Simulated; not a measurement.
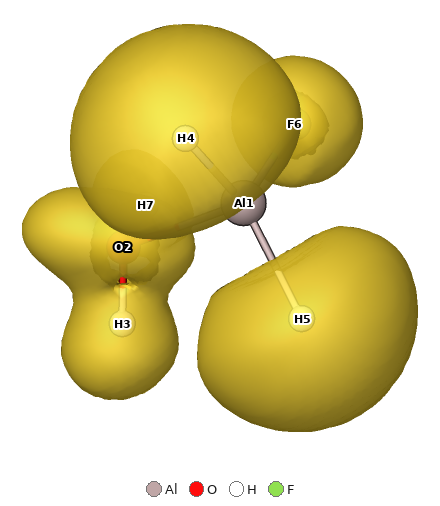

Figure 1: AlFH₄O. Isosurface of the electron localisation function at 0.75 (yellow), seen at an oblique angle. Only the valence region is drawn (cores and ρ < 0.01 e/Å³ removed).

The calculation used an electronic-structure code, RKS B3LYP-D4/def2-SVP.

Input

```
crystal:
  periodic: [false, false, false]
  atoms:
    - { symbol: Al, position_ang: [0.05691, 0.41653, -0.502714] }
    - { symbol: O, position_ang: [-0.040422, -0.007599, 2.425044] }
    - { symbol: H, position_ang: [-0.957412, -0.118548, 2.715507] }
    - { symbol: H, position_ang: [1.459883, -0.117067, -0.973964] }
    - { symbol: H, position_ang: [-1.359081, -0.157916, -0.884972] }
    - { symbol: F, position_ang: [0.047101, 1.881036, 0.340182] }
    - { symbol: H, position_ang: [0.032021, 0.962064, 2.251716] }
basis:
  gaussian: { orbitals: def2-SVP }
hamiltonian:
  xc: b3lyp
  dispersion: d4
relax:
  f_tol: 0.03
  max_steps: 50
output:
  orbitals: {}
```

Run with:

```sh
dft run input.yaml --threads 1 --pin off --max-ram 2048MiB --backend cpu --events-out ev --progress --plain --runs-dir out
```

The fields are those of the run's last geometry, not of the input's.

Question: Where are the electrons localised?

Answer: At this value the surface marks out two regions around hydrogen nuclei, one region wrapped around F (its valence shell) and one joined region spread over several atoms (H, O), in which their bonds and any lone pairs are merged.

Values along some short contacts:
Al–F (1.70 Å): the ELF peaks at about 0.85 in the valence shell of F, 0.6 Å from its nucleus, and is about 0.25 at the midpoint. Al–O (2.02 Å): the ELF peaks at about 0.95 in the valence shell of O, 0.7 Å from its nucleus, and is about 0.40 at the midpoint.

The B3LYP-D4/def2-SVP relaxation behind this (7 atoms in its input) needed 23 s on one thread of Arm Neoverse V1, with a peak memory of 0.13 GiB. The host was shared with other jobs. The program was a development build.
